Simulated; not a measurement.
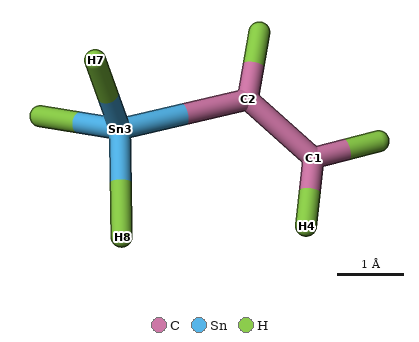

The input geometry (stick view, seen at a tilt; atoms are numbered from 1 in the order of the input). Sticks mark near contacts.

# Nudged elastic band, with input and output: C$_{2}$H$_{6}$Sn

System: C$_{2}$H$_{6}$Sn, SMILES C=[CH][SnH3].
Method: RKS PBE/def2-SVP.

One setting was made poor on purpose. It belongs to a series of runs on one base structure; here: band between the two ends. Figures and captions count atoms from 1; the log counts them from 0 in places.

**Input**
```yaml
crystal:
  periodic: [false, false, false]
  atoms:
    - { symbol: C, position_ang: [-0.835604, 0.898136, -1.147734] }
    - { symbol: C, position_ang: [0.133264, 0.823051, -0.21707] }
    - { symbol: Sn, position_ang: [0.559183, -0.973294, 0.894828] }
    - { symbol: H, position_ang: [-1.479664, 0.038135, -1.40325] }
    - { symbol: H, position_ang: [-1.035812, 1.831192, -1.706236] }
    - { symbol: H, position_ang: [0.744458, 1.719931, -0.006725] }
    - { symbol: H, position_ang: [2.194348, -1.475354, 0.633831] }
    - { symbol: H, position_ang: [-0.527653, -2.201444, 0.345428] }
    - { symbol: H, position_ang: [0.33598, -0.706654, 2.589829] }
basis:
  gaussian: { orbitals: def2-SVP }
hamiltonian:
  xc: pbe
neb:
  order_check: false
  images: 2
  f_tol: 0.05
  max_iterations: 60
  climbing: true
  final_atoms:
    - { symbol: C, position_ang: [-0.32267839, 0.99609495, -1.31943956] }
    - { symbol: C, position_ang: [-0.47797847, 0.70811533, -0.01431872] }
    - { symbol: Sn, position_ang: [0.44054086, -0.99640127, 0.93504013] }
    - { symbol: H, position_ang: [0.29211571, 0.37573968, -1.99500532] }
    - { symbol: H, position_ang: [-0.80687801, 1.87475083, -1.78388819] }
    - { symbol: H, position_ang: [-1.10691202, 1.36968811, 0.60921548] }
    - { symbol: H, position_ang: [1.37845002, -1.82506095, -0.25856801] }
    - { symbol: H, position_ang: [-0.76828329, -2.0590441, 1.57129025] }
    - { symbol: H, position_ang: [1.4601236, -0.49018358, 2.23857493] }
  initial_path:
    images:
      - { positions_ang: [[-0.835604, 0.898136, -1.147734], [0.133264, 0.823051, -0.21707], [0.559183, -0.973294, 0.894828], [-1.479664, 0.038135, -1.40325], [-1.035812, 1.831192, -1.706236], [0.744458, 1.719931, -0.006725], [2.194348, -1.475354, 0.633831], [-0.527653, -2.201444, 0.345428], [0.33598, -0.706654, 2.589829]] }
      - { positions_ang: [[-0.63690413, 0.84582149, -1.2214813], [-0.05835575, 0.84554055, -0.09459377], [0.46471704, -0.95489656, 0.8951265], [-0.8881089, -0.01931295, -1.67373227], [-0.93140587, 1.7922881, -1.75783621], [0.1806245, 1.7797597, 0.34300889], [1.92932645, -1.59867908, 0.19727282], [-0.75203529, -2.10146936, 0.7210798], [0.78064195, -0.63535289, 2.57405655]] }
      - { positions_ang: [[-0.46592893, 0.87847447, -1.27871649], [-0.26210324, 0.80722866, -0.02701001], [0.42516966, -0.96259898, 0.90853054], [-0.29751566, 0.09322194, -1.87098405], [-0.85509454, 1.80680771, -1.78372028], [-0.43649884, 1.66301207, 0.54832238], [1.65736046, -1.71524806, -0.10019351], [-0.83224539, -2.05400273, 1.12970055], [1.15535649, -0.56319608, 2.45697186]] }
      - { positions_ang: [[-0.32267839, 0.99609495, -1.31943956], [-0.47797847, 0.70811533, -0.01431872], [0.44054086, -0.99640127, 0.93504013], [0.29211571, 0.37573968, -1.99500532], [-0.80687801, 1.87475083, -1.78388819], [-1.10691202, 1.36968811, 0.60921548], [1.37845002, -1.82506095, -0.25856801], [-0.76828329, -2.0590441, 1.57129025], [1.4601236, -0.49018358, 2.23857493]] }
```

Command:
```bash
dft run input.yaml --threads 1 --pin off --max-ram 2048MiB --backend cpu --events-out ev --progress --plain --runs-dir out
```

**Output**
```
Engine: dft, aarch64-unknown-linux-gnu
Functional definition: PBE
  parameter kappa = 0.804
  parameter beta = 0.06672455060314922
  exchange = pbe_x(kappa = kappa, mu = beta*pi^2/3)
  correlation = pbe_c(beta = beta)
955 factors; their error is unknown
mean field evaluation 1: about -7989.4552 eV, gradient 5.0e1 eV
mean field evaluation 2: about -7972.7794 eV, gradient 8.7e1 eV
mean field evaluation 4: about -7996.5356 eV, gradient 2.9e0 eV
mean field evaluation 8: about -7996.5732 eV, gradient 1.1e-1 eV
mean field evaluation 16: about -7996.5454 eV, gradient 1.1e-4 eV
mean field -7996.54540713 eV, -293.8676234588 hartree, gradient 1.4e-5 eV, S^2 0.000000; 0 other end points of the search recorded, 0 dependent functions left out
the calculation of the forces begins
reference -7996.54544699 eV, -293.8676249238 hartree; 20, 20 occupied and 64, 64 virtual orbitals, 955 factors
955 factors; their error is unknown
mean field evaluation 32: about -7996.5454 eV, gradient 2.5e-3 eV
mean field -7996.54536933 eV, -293.8676220696 hartree, gradient 1.3e-5 eV, S^2 0.000000; 0 other end points of the search recorded, 0 dependent functions left out
[... from here on the field's lines of each further geometry are left out, up to the last ...]
NEB iter   1: max|band force component| = 4.063e0 eV/Å  barrier→ = 0.5812 eV  barrier← = 0.5811 eV  Δτ_max = 0.1420 Å  (105 SCF iters)
NEB iter   2: max|band force component| = 8.604e-1 eV/Å  barrier→ = 0.0672 eV  barrier← = 0.0671 eV  Δτ_max = 0.1582 Å  (54 SCF iters)
NEB iter   3: max|band force component| = 1.207e0 eV/Å  barrier→ = 0.1683 eV  barrier← = 0.1682 eV  Δτ_max = 0.0834 Å  (54 SCF iters)
NEB iter   4: max|band force component| = 3.828e-1 eV/Å  barrier→ = 0.0534 eV  barrier← = 0.0534 eV  CI = image 1  Δτ_max = 0.1175 Å  (54 SCF iters)
NEB iter   5: max|band force component| = 1.216e-1 eV/Å  barrier→ = 0.0305 eV  barrier← = 0.0304 eV  CI = image 1  Δτ_max = 0.0620 Å  (56 SCF iters)
NEB iter   6: max|band force component| = 6.524e-2 eV/Å  barrier→ = 0.0296 eV  barrier← = 0.0296 eV  CI = image 1  Δτ_max = 0.0789 Å  (56 SCF iters)
the calculation of the forces begins
reference -7996.52302171 eV, -293.8668008099 hartree; 20, 20 occupied and 64, 64 virtual orbitals, 955 factors
955 factors; their error is unknown
mean field evaluation 192: about -7996.5132 eV, gradient 2.0e-3 eV
mean field -7996.51316246 eV, -293.8664384891 hartree, gradient 1.4e-5 eV, S^2 0.000000; 1 other end points of the search recorded, 0 dependent functions left out
the calculation of the forces begins
reference -7996.51320303 eV, -293.8664399799 hartree; 20, 20 occupied and 64, 64 virtual orbitals, 955 factors
NEB iter   7: max|band force component| = 4.109e-2 eV/Å  barrier→ = 0.0322 eV  barrier← = 0.0322 eV  CI = image 1  Δτ_max = 0.0000 Å  (108 SCF iters)
```

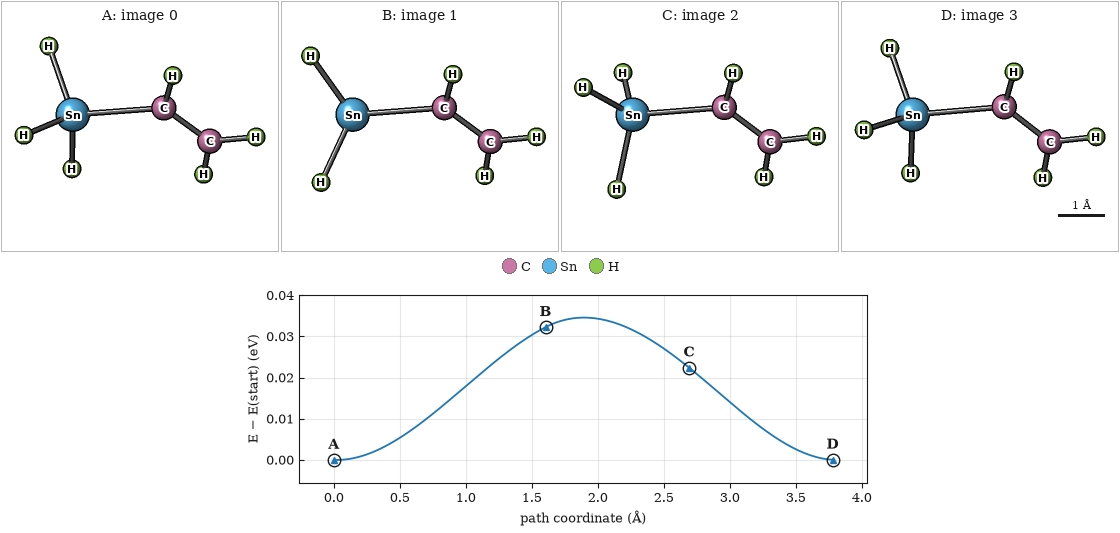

Images of the last band (counted from 0; ball-and-stick, seen at a tilt) above the energy along the path; the line is a cubic interpolation that uses the forces. The highest image is number 1, 0.032 eV above the start and 0.032 eV above the end (the climbing image); start and end have the same energy. The path is 3.78 Å long. The band converged in 7 iterations.

```
Total energy: -7996.51320303 eV, -293.8664399799 hartree
Atom 0 at    -0.636089     0.882506    -1.297302 Å, force     0.003689     0.033307     0.042397 eV/Å
Atom 1 at    -0.094893     0.844458    -0.065432 Å, force     0.011187    -0.038406    -0.035631 eV/Å
Atom 2 at     0.502219    -0.977129     0.934022 Å, force    -0.008900     0.032008    -0.022811 eV/Å
Atom 3 at    -0.828592    -0.025613    -1.896226 Å, force     0.003473     0.007295     0.017608 eV/Å
Atom 4 at    -0.919520     1.838104    -1.776339 Å, force    -0.000373    -0.011439     0.003491 eV/Å
Atom 5 at     0.070973     1.791729     0.480044 Å, force    -0.008432     0.003723    -0.024848 eV/Å
Atom 6 at     1.885490    -1.662666     0.152333 Å, force     0.002419    -0.002730     0.010966 eV/Å
Atom 7 at    -0.791767    -2.122905     0.874663 Å, force     0.007452    -0.009106     0.010653 eV/Å
Atom 8 at     0.900680    -0.614785     2.577137 Å, force    -0.010514    -0.014652    -0.001826 eV/Å
Dipole moment:    -0.036818     0.097275    -0.064833 e Å
this run last wrote the band of iteration 7 to [file]
```

**The last band as extended XYZ (Å, eV, eV/Å)**
```
9
Properties=species:S:1:pos:R:3:forces:R:3 image=0 energy=-7996.54541
C    -0.8356    0.8981   -1.1477   -0.0064  -0.0005  -0.0060
C     0.1333    0.8231   -0.2171    0.0000   0.0104  -0.0039
Sn    0.5592   -0.9733    0.8948   -0.0023  -0.0056  -0.0010
H    -1.4797    0.0381   -1.4033    0.0015   0.0027  -0.0012
H    -1.0358    1.8312   -1.7062    0.0032  -0.0060   0.0062
H     0.7445    1.7199   -0.0067    0.0003  -0.0031   0.0019
H     2.1943   -1.4754    0.6338    0.0007  -0.0009  -0.0005
H    -0.5277   -2.2014    0.3454    0.0032   0.0030   0.0029
H     0.3360   -0.7067    2.5898   -0.0003   0.0000   0.0015
9
Properties=species:S:1:pos:R:3:forces:R:3 image=1 energy=-7996.51316
C    -0.6361    0.8825   -1.2973    0.0037   0.0333   0.0424
C    -0.0949    0.8445   -0.0654    0.0112  -0.0384  -0.0356
Sn    0.5022   -0.9771    0.9340   -0.0089   0.0320  -0.0228
H    -0.8286   -0.0256   -1.8962    0.0035   0.0073   0.0176
H    -0.9195    1.8381   -1.7763   -0.0004  -0.0114   0.0035
H     0.0710    1.7917    0.4800   -0.0084   0.0037  -0.0248
H     1.8855   -1.6627    0.1523    0.0024  -0.0027   0.0110
H    -0.7918   -2.1229    0.8747    0.0075  -0.0091   0.0107
H     0.9007   -0.6148    2.5771   -0.0105  -0.0147  -0.0018
9
Properties=species:S:1:pos:R:3:forces:R:3 image=2 energy=-7996.52298
C    -0.4661    0.9199   -1.3424   -0.0112   0.0207  -0.0366
C    -0.2740    0.8061   -0.0165    0.0101  -0.0128   0.0307
Sn    0.4625   -0.9820    0.9417    0.0097  -0.0122   0.0116
H    -0.2515    0.1005   -2.0506    0.0131  -0.0069   0.0033
H    -0.8556    1.8504   -1.7948    0.0067   0.0040   0.0016
H    -0.5056    1.6687    0.6345   -0.0218   0.0022  -0.0003
H     1.6190   -1.7494   -0.0909   -0.0118   0.0021   0.0044
H    -0.8335   -2.0868    1.2466   -0.0110  -0.0039   0.0016
H     1.1932   -0.5738    2.4553    0.0162   0.0068  -0.0164
9
Properties=species:S:1:pos:R:3:forces:R:3 image=3 energy=-7996.54537
C    -0.3227    0.9961   -1.3194    0.0009   0.0020  -0.0066
C    -0.4780    0.7081   -0.0143    0.0022  -0.0071   0.0031
Sn    0.4405   -0.9964    0.9350   -0.0046   0.0056  -0.0046
H     0.2921    0.3757   -1.9950    0.0037  -0.0061   0.0010
H    -0.8069    1.8748   -1.7839   -0.0006   0.0015   0.0077
H    -1.1069    1.3697    0.6092   -0.0009  -0.0006   0.0008
H     1.3784   -1.8251   -0.2586   -0.0018   0.0032   0.0024
H    -0.7683   -2.0590    1.5713    0.0020   0.0017   0.0002
H     1.4601   -0.4902    2.2386   -0.0008  -0.0002  -0.0039
```

**Results in brief**

- outcome: converged
- highest image above the start: 0.032 eV
- highest image above the end: 0.032 eV
- hardware: 1 thread of Arm Neoverse V2, 24 GiB of memory available, shared host
- wall time: 31 s
- peak memory: 0.12 GiB

A deliberately poor setting: few images. Whether the highest image is a saddle point, and of what order, was not checked.
